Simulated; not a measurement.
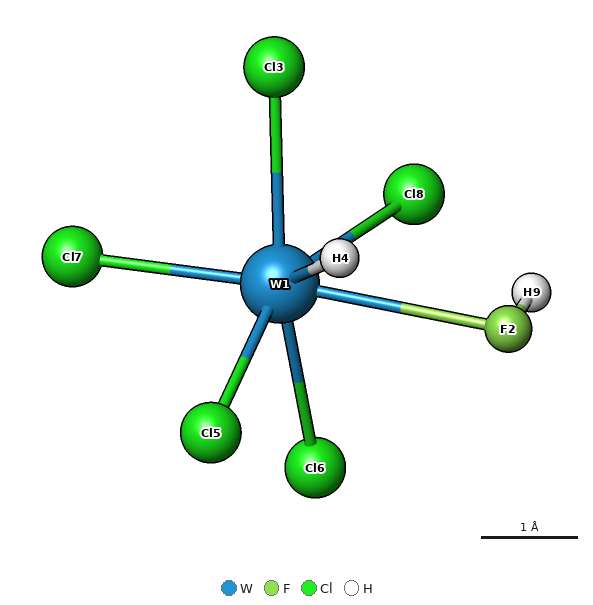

Figure 1. The structure as given in the input (ball-and-stick view, seen at a tilt; atoms are numbered from 1 in the order of the input). Sticks mark near contacts.

Molecular dynamics of WH₂Cl₅F (part 1 of 4)

WH₂Cl₅F, computed with RKS PBE/def2-SVP.

It belongs to a series of runs on one base structure; here: dynamics from the highest image of the converged band. Figures and captions count atoms from 1; the log counts them from 0 in places.

Input file:
```yaml
crystal:
  periodic: [false, false, false]
  atoms:
    - { symbol: W, position_ang: [0.225267, -0.297732, -0.185691] }
    - { symbol: F, position_ang: [0.117048, -0.498714, 2.278522] }
    - { symbol: Cl, position_ang: [1.967836, 1.274329, -0.353669] }
    - { symbol: H, position_ang: [-0.018351, 1.057387, 0.744972] }
    - { symbol: Cl, position_ang: [-1.95564, 0.553567, -0.318331] }
    - { symbol: Cl, position_ang: [-0.88742, -2.350206, 0.086522] }
    - { symbol: Cl, position_ang: [0.282174, -0.374817, -2.457182] }
    - { symbol: Cl, position_ang: [2.051808, -1.666335, 0.640505] }
    - { symbol: H, position_ang: [0.850477, -1.128178, 2.262154] }
basis:
  gaussian: { orbitals: def2-SVP }
hamiltonian:
  xc: pbe
md:
  timestep: 0.5
  n_steps: 200
  ensemble: nve
  temperature: 100.0
  initial_velocities: maxwell_boltzmann
  seed: 11696
```

Hardware: 4 threads of Arm Neoverse V2, 24 GiB of memory available, shared host.

Launched with:
```bash
dft run input.yaml --threads 4 --pin off --max-ram 5120MiB --backend cpu --events-out ev --progress --plain --runs-dir out
```

The program's output:
```
Engine: dft, aarch64-unknown-linux-gnu
Functional definition: PBE
  parameter kappa = 0.804
  parameter beta = 0.06672455060314922
  exchange = pbe_x(kappa = kappa, mu = beta*pi^2/3)
  correlation = pbe_c(beta = beta)
1546 factors; their error is unknown
mean field evaluation 1: about -67141.3039 eV, gradient 4.1e1 eV
mean field evaluation 2: about -67043.0995 eV, gradient 2.0e2 eV
mean field evaluation 4: about -67144.1607 eV, gradient 1.8e1 eV
mean field evaluation 8: about -67144.8581 eV, gradient 3.6e-1 eV
mean field evaluation 16: about -67144.7616 eV, gradient 3.0e-3 eV
mean field -67144.76161556 eV, -2467.5244770177 hartree, gradient 2.2e-5 eV, S^2 0.000000; 0 other end points of the search recorded, 0 dependent functions left out
the calculation of the forces begins
reference -67144.76168743 eV, -2467.5244796588 hartree; 55, 55 occupied and 91, 91 virtual orbitals, 1546 factors
md step     0: t =     0.00 fs  T =   100.0 K  F+E_penalty+E_count = -67144.76161556 eV  E_kin = 0.090482 eV  conserved = -67144.67113356 eV  (34 SCF iters)
these checks for a lower state are left out or cut short: starts, cluster_reference, orbital_swaps, neighbouring_geometries, increment
1546 factors; their error is unknown
mean field -67144.76115490 eV, -2467.5244600888 hartree, gradient 2.3e-5 eV, S^2 0.000000; 0 other end points of the search recorded, 0 dependent functions left out
the calculation of the forces begins
reference -67144.76122677 eV, -2467.5244627299 hartree; 55, 55 occupied and 91, 91 virtual orbitals, 1546 factors
md step     1: t =     0.50 fs  T =    99.5 K  F+E_penalty+E_count = -67144.76115490 eV  E_kin = 0.090027 eV  conserved = -67144.67112811 eV  (37 SCF iters)
[... from here on the SCF iterations and repeated set-up lines of each step are left out, up to the last step ...]
md step     2: t =     1.00 fs  T =    98.1 K  F+E_penalty+E_count = -67144.75987096 eV  E_kin = 0.088757 eV  conserved = -67144.67111412 eV  (37 SCF iters)
md step     3: t =     1.50 fs  T =    96.0 K  F+E_penalty+E_count = -67144.75798371 eV  E_kin = 0.086888 eV  conserved = -67144.67109550 eV  (36 SCF iters)
md step     4: t =     2.00 fs  T =    93.6 K  F+E_penalty+E_count = -67144.75578690 eV  E_kin = 0.084710 eV  conserved = -67144.67107681 eV  (36 SCF iters)
md step     5: t =     2.50 fs  T =    91.2 K  F+E_penalty+E_count = -67144.75357600 eV  E_kin = 0.082514 eV  conserved = -67144.67106207 eV  (36 SCF iters)
md step     6: t =     3.00 fs  T =    89.0 K  F+E_penalty+E_count = -67144.75158472 eV  E_kin = 0.080531 eV  conserved = -67144.67105377 eV  (36 SCF iters)
md step     7: t =     3.50 fs  T =    87.2 K  F+E_penalty+E_count = -67144.74994487 eV  E_kin = 0.078893 eV  conserved = -67144.67105226 eV  (36 SCF iters)
md step     8: t =     4.00 fs  T =    85.8 K  F+E_penalty+E_count = -67144.74867820 eV  E_kin = 0.077622 eV  conserved = -67144.67105659 eV  (36 SCF iters)
md step     9: t =     4.50 fs  T =    84.7 K  F+E_penalty+E_count = -67144.74771642 eV  E_kin = 0.076652 eV  conserved = -67144.67106421 eV  (37 SCF iters)
md step    10: t =     5.00 fs  T =    83.9 K  F+E_penalty+E_count = -67144.74694277 eV  E_kin = 0.075871 eV  conserved = -67144.67107154 eV  (37 SCF iters)
md step    11: t =     5.50 fs  T =    83.1 K  F+E_penalty+E_count = -67144.74624124 eV  E_kin = 0.075165 eV  conserved = -67144.67107651 eV  (36 SCF iters)
md step    12: t =     6.00 fs  T =    82.3 K  F+E_penalty+E_count = -67144.74553157 eV  E_kin = 0.074453 eV  conserved = -67144.67107849 eV  (36 SCF iters)
md step    13: t =     6.50 fs  T =    81.5 K  F+E_penalty+E_count = -67144.74477997 eV  E_kin = 0.073701 eV  conserved = -67144.67107867 eV  (36 SCF iters)
md step    14: t =     7.00 fs  T =    80.6 K  F+E_penalty+E_count = -67144.74398094 eV  E_kin = 0.072902 eV  conserved = -67144.67107938 eV  (36 SCF iters)
md step    15: t =     7.50 fs  T =    79.6 K  F+E_penalty+E_count = -67144.74312226 eV  E_kin = 0.072039 eV  conserved = -67144.67108290 eV  (37 SCF iters)
md step    16: t =     8.00 fs  T =    78.5 K  F+E_penalty+E_count = -67144.74215357 eV  E_kin = 0.071065 eV  conserved = -67144.67108892 eV  (36 SCF iters)
md step    17: t =     8.50 fs  T =    77.2 K  F+E_penalty+E_count = -67144.74098454 eV  E_kin = 0.069889 eV  conserved = -67144.67109561 eV  (36 SCF iters)
md step    18: t =     9.00 fs  T =    75.6 K  F+E_penalty+E_count = -67144.73951541 eV  E_kin = 0.068416 eV  conserved = -67144.67109952 eV  (36 SCF iters)
md step    19: t =     9.50 fs  T =    73.6 K  F+E_penalty+E_count = -67144.73769140 eV  E_kin = 0.066594 eV  conserved = -67144.67109712 eV  (36 SCF iters)
md step    20: t =    10.00 fs  T =    71.2 K  F+E_penalty+E_count = -67144.73555474 eV  E_kin = 0.064468 eV  conserved = -67144.67108697 eV  (36 SCF iters)
md step    21: t =    10.50 fs  T =    68.7 K  F+E_penalty+E_count = -67144.73326689 eV  E_kin = 0.062196 eV  conserved = -67144.67107058 eV  (36 SCF iters)
md step    22: t =    11.00 fs  T =    66.4 K  F+E_penalty+E_count = -67144.73108695 eV  E_kin = 0.060035 eV  conserved = -67144.67105172 eV  (36 SCF iters)
md step    23: t =    11.50 fs  T =    64.4 K  F+E_penalty+E_count = -67144.72931184 eV  E_kin = 0.058276 eV  conserved = -67144.67103551 eV  (36 SCF iters)
md step    24: t =    12.00 fs  T =    63.2 K  F+E_penalty+E_count = -67144.72819613 eV  E_kin = 0.057169 eV  conserved = -67144.67102663 eV  (36 SCF iters)
md step    25: t =    12.50 fs  T =    62.8 K  F+E_penalty+E_count = -67144.72787779 eV  E_kin = 0.056850 eV  conserved = -67144.67102818 eV  (36 SCF iters)
md step    26: t =    13.00 fs  T =    63.3 K  F+E_penalty+E_count = -67144.72833167 eV  E_kin = 0.057291 eV  conserved = -67144.67104033 eV  (37 SCF iters)
md step    27: t =    13.50 fs  T =    64.4 K  F+E_penalty+E_count = -67144.72936594 eV  E_kin = 0.058305 eV  conserved = -67144.67106055 eV  (37 SCF iters)
md step    28: t =    14.00 fs  T =    65.8 K  F+E_penalty+E_count = -67144.73066240 eV  E_kin = 0.059578 eV  conserved = -67144.67108395 eV  (37 SCF iters)
md step    29: t =    14.50 fs  T =    67.1 K  F+E_penalty+E_count = -67144.73185212 eV  E_kin = 0.060747 eV  conserved = -67144.67110484 eV  (36 SCF iters)
md step    30: t =    15.00 fs  T =    68.0 K  F+E_penalty+E_count = -67144.73260581 eV  E_kin = 0.061487 eV  conserved = -67144.67111837 eV  (37 SCF iters)
md step    31: t =    15.50 fs  T =    68.1 K  F+E_penalty+E_count = -67144.73271281 eV  E_kin = 0.061592 eV  conserved = -67144.67112113 eV  (37 SCF iters)
md step    32: t =    16.00 fs  T =    67.4 K  F+E_penalty+E_count = -67144.73212742 eV  E_kin = 0.061014 eV  conserved = -67144.67111375 eV  (37 SCF iters)
md step    33: t =    16.50 fs  T =    66.2 K  F+E_penalty+E_count = -67144.73096222 eV  E_kin = 0.059862 eV  conserved = -67144.67109980 eV  (37 SCF iters)
md step    34: t =    17.00 fs  T =    64.5 K  F+E_penalty+E_count = -67144.72943390 eV  E_kin = 0.058350 eV  conserved = -67144.67108430 eV  (36 SCF iters)
md step    35: t =    17.50 fs  T =    62.7 K  F+E_penalty+E_count = -67144.72778276 eV  E_kin = 0.056711 eV  conserved = -67144.67107223 eV  (36 SCF iters)
md step    36: t =    18.00 fs  T =    60.9 K  F+E_penalty+E_count = -67144.72619745 eV  E_kin = 0.055131 eV  conserved = -67144.67106601 eV  (36 SCF iters)
md step    37: t =    18.50 fs  T =    59.4 K  F+E_penalty+E_count = -67144.72477665 eV  E_kin = 0.053711 eV  conserved = -67144.67106520 eV  (36 SCF iters)
md step    38: t =    19.00 fs  T =    58.0 K  F+E_penalty+E_count = -67144.72353653 eV  E_kin = 0.052470 eV  conserved = -67144.67106687 eV  (35 SCF iters)
md step    39: t =    19.50 fs  T =    56.8 K  F+E_penalty+E_count = -67144.72245328 eV  E_kin = 0.051385 eV  conserved = -67144.67106792 eV  (36 SCF iters)
md step    40: t =    20.00 fs  T =    55.8 K  F+E_penalty+E_count = -67144.72151103 eV  E_kin = 0.050444 eV  conserved = -67144.67106656 eV  (36 SCF iters)
md step    41: t =    20.50 fs  T =    54.9 K  F+E_penalty+E_count = -67144.72072999 eV  E_kin = 0.049667 eV  conserved = -67144.67106313 eV  (37 SCF iters)
md step    42: t =    21.00 fs  T =    54.3 K  F+E_penalty+E_count = -67144.72016199 eV  E_kin = 0.049102 eV  conserved = -67144.67105970 eV  (36 SCF iters)
md step    43: t =    21.50 fs  T =    53.9 K  F+E_penalty+E_count = -67144.71985818 eV  E_kin = 0.048799 eV  conserved = -67144.67105910 eV  (36 SCF iters)
md step    44: t =    22.00 fs  T =    53.9 K  F+E_penalty+E_count = -67144.71982538 eV  E_kin = 0.048762 eV  conserved = -67144.67106336 eV  (37 SCF iters)
md step    45: t =    22.50 fs  T =    54.1 K  F+E_penalty+E_count = -67144.71999235 eV  E_kin = 0.048919 eV  conserved = -67144.67107346 eV  (35 SCF iters)
md step    46: t =    23.00 fs  T =    54.3 K  F+E_penalty+E_count = -67144.72019931 eV  E_kin = 0.049112 eV  conserved = -67144.67108775 eV  (37 SCF iters)
md step    47: t =    23.50 fs  T =    54.3 K  F+E_penalty+E_count = -67144.72022219 eV  E_kin = 0.049119 eV  conserved = -67144.67110282 eV  (37 SCF iters)
md step    48: t =    24.00 fs  T =    53.8 K  F+E_penalty+E_count = -67144.71982642 eV  E_kin = 0.048712 eV  conserved = -67144.67111411 eV  (37 SCF iters)
md step    49: t =    24.50 fs  T =    52.7 K  F+E_penalty+E_count = -67144.71883853 eV  E_kin = 0.047721 eV  conserved = -67144.67111725 eV  (37 SCF iters)
md step    50: t =    25.00 fs  T =    51.0 K  F+E_penalty+E_count = -67144.71721398 eV  E_kin = 0.046104 eV  conserved = -67144.67110972 eV  (36 SCF iters)
md step    51: t =    25.50 fs  T =    48.6 K  F+E_penalty+E_count = -67144.71507592 eV  E_kin = 0.043984 eV  conserved = -67144.67109209 eV  (36 SCF iters)
md step    52: t =    26.00 fs  T =    46.0 K  F+E_penalty+E_count = -67144.71270479 eV  E_kin = 0.041636 eV  conserved = -67144.67106839 eV  (37 SCF iters)
md step    53: t =    26.50 fs  T =    43.6 K  F+E_penalty+E_count = -67144.71047374 eV  E_kin = 0.039429 eV  conserved = -67144.67104512 eV  (36 SCF iters)
md step    54: t =    27.00 fs  T =    41.7 K  F+E_penalty+E_count = -67144.70874699 eV  E_kin = 0.037718 eV  conserved = -67144.67102909 eV  (36 SCF iters)
md step    55: t =    27.50 fs  T =    40.6 K  F+E_penalty+E_count = -67144.70777608 eV  E_kin = 0.036752 eV  conserved = -67144.67102439 eV  (37 SCF iters)
md step    56: t =    28.00 fs  T =    40.5 K  F+E_penalty+E_count = -67144.70763534 eV  E_kin = 0.036604 eV  conserved = -67144.67103130 eV  (38 SCF iters)
md step    57: t =    28.50 fs  T =    41.1 K  F+E_penalty+E_count = -67144.70821860 eV  E_kin = 0.037172 eV  conserved = -67144.67104618 eV  (37 SCF iters)
md step    58: t =    29.00 fs  T =    42.3 K  F+E_penalty+E_count = -67144.70929465 eV  E_kin = 0.038231 eV  conserved = -67144.67106349 eV  (35 SCF iters)
md step    59: t =    29.50 fs  T =    43.7 K  F+E_penalty+E_count = -67144.71059258 eV  E_kin = 0.039514 eV  conserved = -67144.67107815 eV  (36 SCF iters)
md step    60: t =    30.00 fs  T =    45.1 K  F+E_penalty+E_count = -67144.71188118 eV  E_kin = 0.040794 eV  conserved = -67144.67108731 eV  (37 SCF iters)
md step    61: t =    30.50 fs  T =    46.3 K  F+E_penalty+E_count = -67144.71301519 eV  E_kin = 0.041925 eV  conserved = -67144.67109041 eV  (37 SCF iters)
md step    62: t =    31.00 fs  T =    47.4 K  F+E_penalty+E_count = -67144.71394185 eV  E_kin = 0.042853 eV  conserved = -67144.67108932 eV  (36 SCF iters)
md step    63: t =    31.50 fs  T =    48.2 K  F+E_penalty+E_count = -67144.71467409 eV  E_kin = 0.043587 eV  conserved = -67144.67108660 eV  (37 SCF iters)
md step    64: t =    32.00 fs  T =    48.8 K  F+E_penalty+E_count = -67144.71525043 eV  E_kin = 0.044166 eV  conserved = -67144.67108450 eV  (36 SCF iters)
md step    65: t =    32.50 fs  T =    49.3 K  F+E_penalty+E_count = -67144.71569962 eV  E_kin = 0.044615 eV  conserved = -67144.67108415 eV  (36 SCF iters)
md step    66: t =    33.00 fs  T =    49.7 K  F+E_penalty+E_count = -67144.71602373 eV  E_kin = 0.044939 eV  conserved = -67144.67108477 eV  (37 SCF iters)
md step    67: t =    33.50 fs  T =    49.9 K  F+E_penalty+E_count = -67144.71620757 eV  E_kin = 0.045122 eV  conserved = -67144.67108524 eV  (36 SCF iters)
md step    68: t =    34.00 fs  T =    49.9 K  F+E_penalty+E_count = -67144.71624519 eV  E_kin = 0.045163 eV  conserved = -67144.67108261 eV  (36 SCF iters)
md step    69: t =    34.50 fs  T =    49.8 K  F+E_penalty+E_count = -67144.71617823 eV  E_kin = 0.045103 eV  conserved = -67144.67107545 eV  (36 SCF iters)
md step    70: t =    35.00 fs  T =    49.8 K  F+E_penalty+E_count = -67144.71611911 eV  E_kin = 0.045055 eV  conserved = -67144.67106407 eV  (36 SCF iters)
md step    71: t =    35.50 fs  T =    49.9 K  F+E_penalty+E_count = -67144.71624517 eV  E_kin = 0.045194 eV  conserved = -67144.67105130 eV  (36 SCF iters)
md step    72: t =    36.00 fs  T =    50.5 K  F+E_penalty+E_count = -67144.71675420 eV  E_kin = 0.045712 eV  conserved = -67144.67104173 eV  (36 SCF iters)
md step    73: t =    36.50 fs  T =    51.7 K  F+E_penalty+E_count = -67144.71779283 eV  E_kin = 0.046753 eV  conserved = -67144.67103999 eV  (36 SCF iters)
md step    74: t =    37.00 fs  T =    53.4 K  F+E_penalty+E_count = -67144.71938551 eV  E_kin = 0.048337 eV  conserved = -67144.67104842 eV  (36 SCF iters)
md step    75: t =    37.50 fs  T =    55.6 K  F+E_penalty+E_count = -67144.72139842 eV  E_kin = 0.050333 eV  conserved = -67144.67106584 eV  (37 SCF iters)
md step    76: t =    38.00 fs  T =    58.0 K  F+E_penalty+E_count = -67144.72355899 eV  E_kin = 0.052471 eV  conserved = -67144.67108767 eV  (36 SCF iters)
md step    77: t =    38.50 fs  T =    60.1 K  F+E_penalty+E_count = -67144.72552707 eV  E_kin = 0.054419 eV  conserved = -67144.67110777 eV  (37 SCF iters)
md step    78: t =    39.00 fs  T =    61.7 K  F+E_penalty+E_count = -67144.72698962 eV  E_kin = 0.055869 eV  conserved = -67144.67112072 eV  (35 SCF iters)
md step    79: t =    39.50 fs  T =    62.6 K  F+E_penalty+E_count = -67144.72774374 eV  E_kin = 0.056620 eV  conserved = -67144.67112414 eV  (36 SCF iters)
md step    80: t =    40.00 fs  T =    62.6 K  F+E_penalty+E_count = -67144.72773864 eV  E_kin = 0.056620 eV  conserved = -67144.67111817 eV  (36 SCF iters)
md step    81: t =    40.50 fs  T =    61.9 K  F+E_penalty+E_count = -67144.72707187 eV  E_kin = 0.055966 eV  conserved = -67144.67110552 eV  (37 SCF iters)
md step    82: t =    41.00 fs  T =    60.6 K  F+E_penalty+E_count = -67144.72594679 eV  E_kin = 0.054857 eV  conserved = -67144.67109010 eV  (37 SCF iters)
md step    83: t =    41.50 fs  T =    59.2 K  F+E_penalty+E_count = -67144.72461075 eV  E_kin = 0.053535 eV  conserved = -67144.67107567 eV  (36 SCF iters)
md step    84: t =    42.00 fs  T =    57.7 K  F+E_penalty+E_count = -67144.72329440 eV  E_kin = 0.052229 eV  conserved = -67144.67106513 eV  (36 SCF iters)
md step    85: t =    42.50 fs  T =    56.5 K  F+E_penalty+E_count = -67144.72216687 eV  E_kin = 0.051107 eV  conserved = -67144.67105956 eV  (37 SCF iters)
md step    86: t =    43.00 fs  T =    55.5 K  F+E_penalty+E_count = -67144.72131716 eV  E_kin = 0.050259 eV  conserved = -67144.67105851 eV  (36 SCF iters)
md step    87: t =    43.50 fs  T =    54.9 K  F+E_penalty+E_count = -67144.72076222 eV  E_kin = 0.049702 eV  conserved = -67144.67106058 eV  (37 SCF iters)
md step    88: t =    44.00 fs  T =    54.6 K  F+E_penalty+E_count = -67144.72047342 eV  E_kin = 0.049410 eV  conserved = -67144.67106301 eV  (37 SCF iters)
md step    89: t =    44.50 fs  T =    54.5 K  F+E_penalty+E_count = -67144.72041238 eV  E_kin = 0.049348 eV  conserved = -67144.67106458 eV  (36 SCF iters)
md step    90: t =    45.00 fs  T =    54.7 K  F+E_penalty+E_count = -67144.72055295 eV  E_kin = 0.049488 eV  conserved = -67144.67106540 eV  (37 SCF iters)
md step    91: t =    45.50 fs  T =    55.1 K  F+E_penalty+E_count = -67144.72088073 eV  E_kin = 0.049814 eV  conserved = -67144.67106673 eV  (36 SCF iters)
md step    92: t =    46.00 fs  T =    55.6 K  F+E_penalty+E_count = -67144.72137010 eV  E_kin = 0.050299 eV  conserved = -67144.67107103 eV  (36 SCF iters)
md step    93: t =    46.50 fs  T =    56.2 K  F+E_penalty+E_count = -67144.72195048 eV  E_kin = 0.050871 eV  conserved = -67144.67107917 eV  (37 SCF iters)
md step    94: t =    47.00 fs  T =    56.8 K  F+E_penalty+E_count = -67144.72249016 eV  E_kin = 0.051400 eV  conserved = -67144.67109029 eV  (36 SCF iters)
md step    95: t =    47.50 fs  T =    57.2 K  F+E_penalty+E_count = -67144.72281212 eV  E_kin = 0.051711 eV  conserved = -67144.67110111 eV  (36 SCF iters)
md step    96: t =    48.00 fs  T =    57.1 K  F+E_penalty+E_count = -67144.72274492 eV  E_kin = 0.051637 eV  conserved = -67144.67110743 eV  (36 SCF iters)
md step    97: t =    48.50 fs  T =    56.5 K  F+E_penalty+E_count = -67144.72218798 eV  E_kin = 0.051082 eV  conserved = -67144.67110598 eV  (36 SCF iters)
md step    98: t =    49.00 fs  T =    55.3 K  F+E_penalty+E_count = -67144.72116209 eV  E_kin = 0.050066 eV  conserved = -67144.67109570 eV  (35 SCF iters)
md step    99: t =    49.50 fs  T =    53.9 K  F+E_penalty+E_count = -67144.71982354 eV  E_kin = 0.048744 eV  conserved = -67144.67107909 eV  (37 SCF iters)
md step   100: t =    50.00 fs  T =    52.4 K  F+E_penalty+E_count = -67144.71843176 eV  E_kin = 0.047372 eV  conserved = -67144.67106006 eV  (36 SCF iters)
md step   101: t =    50.50 fs  T =    51.1 K  F+E_penalty+E_count = -67144.71728606 eV  E_kin = 0.046243 eV  conserved = -67144.67104341 eV  (36 SCF iters)
md step   102: t =    51.00 fs  T =    50.4 K  F+E_penalty+E_count = -67144.71664918 eV  E_kin = 0.045616 eV  conserved = -67144.67103324 eV  (37 SCF iters)
md step   103: t =    51.50 fs  T =    50.5 K  F+E_penalty+E_count = -67144.71668167 eV  E_kin = 0.045650 eV  conserved = -67144.67103197 eV  (36 SCF iters)
md step   104: t =    52.00 fs  T =    51.2 K  F+E_penalty+E_count = -67144.71740384 eV  E_kin = 0.046364 eV  conserved = -67144.67103965 eV  (36 SCF iters)
md step   105: t =    52.50 fs  T =    52.7 K  F+E_penalty+E_count = -67144.71869482 eV  E_kin = 0.047641 eV  conserved = -67144.67105408 eV  (37 SCF iters)
```

Timing: the PBE/def2-SVP dynamics run behind this (9 atoms in its input) took 7.5 min of wall time on 4 threads of Arm Neoverse V2. The machine was shared, and the program was a development build.
